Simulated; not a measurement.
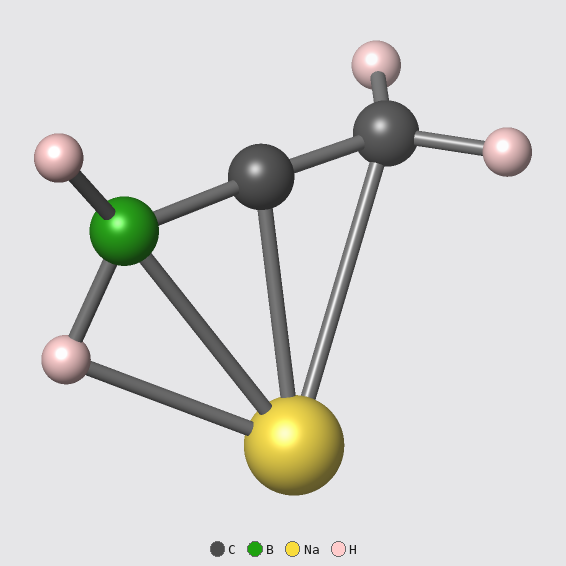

Ball-and-stick drawing of a structure. Every bond is drawn as one stick, whatever its order.

The computed structure is the end point of a PBE0-D4/def2-TZVP optimisation. No frequency run is at hand to confirm it as a minimum.

Describe the molecule.

Formula C₂H₄BNa. The point group is C1. Coordination, clear cases only: 1 C T-shaped.

The parts below concern this one geometry. Atoms keep their numbers from picture to picture.

**Electronic properties**

No frequency run is at hand to confirm it as a minimum. Properties computed with RKS PBE0-D4/def2-TZVPP.

Computed properties:

- HOMO energy (Kohn–Sham orbital): −5.04 eV
- LUMO energy (Kohn–Sham orbital): −1.53 eV
- HOMO–LUMO gap: 3.50 eV
- dispersion correction: −10.8 kJ/mol

**Dipole moment**

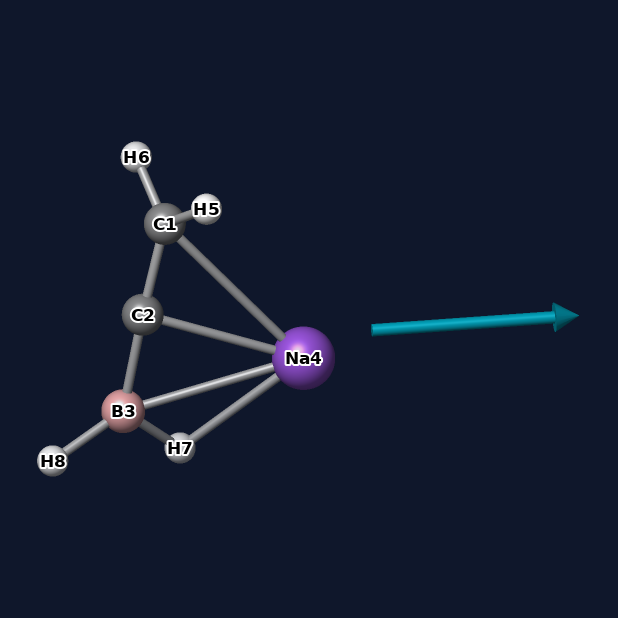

The arrow beside the molecule shows the direction of the dipole moment, from the negative to the positive end (its length means nothing). No frequency run is at hand to confirm it as a minimum. Level of theory: RKS PBE0-D4/def2-TZVP.

How large is the dipole moment?

7.82 D; it points from the side of H8 to the side of Na4 (the outermost atoms at the two ends).

**Charges**

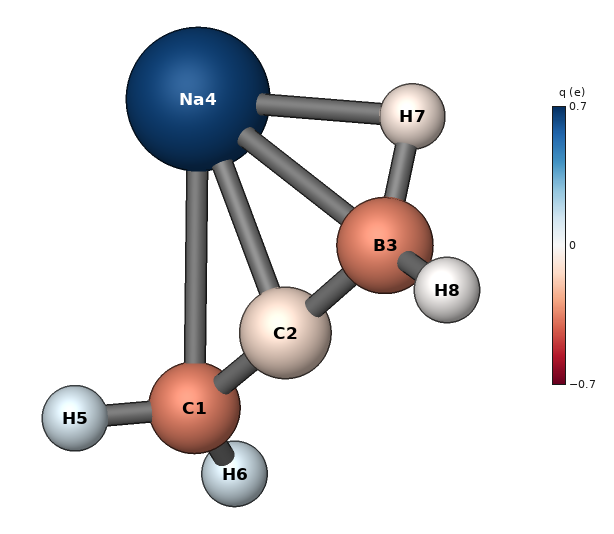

Atoms are coloured by their Mulliken charges. No frequency run is at hand to confirm it as a minimum. Properties computed with RKS PBE0-D4/def2-TZVP.

List the Mulliken charges.

```json
{"atom": "C1", "value (e)": "−0.35"}
{"atom": "C2", "value (e)": "−0.11"}
{"atom": "B3", "value (e)": "−0.35"}
{"atom": "Na4", "value (e)": "0.65"}
{"atom": "H5", "value (e)": "0.12"}
{"atom": "H6", "value (e)": "0.12"}
{"atom": "H7", "value (e)": "−0.07"}
{"atom": "H8", "value (e)": "−0.01"}
```

Mulliken values depend strongly on the basis set and can even reverse the polarity of a bond.

Wall time of the runs with 8 atoms in the input: PBE0-D4/def2-TZVPP, 2.5 s; PBE0-D4/def2-TZVP, 47 s. They ran on 2 threads of Arm Neoverse V1. Launch command: `dft run in.yaml --threads 2 --pin off --events-out ev --progress --plain --max-ram 4352MiB`. Each time covers all that its run computed. The hosts were shared, so the times are rough. The program was a development build.
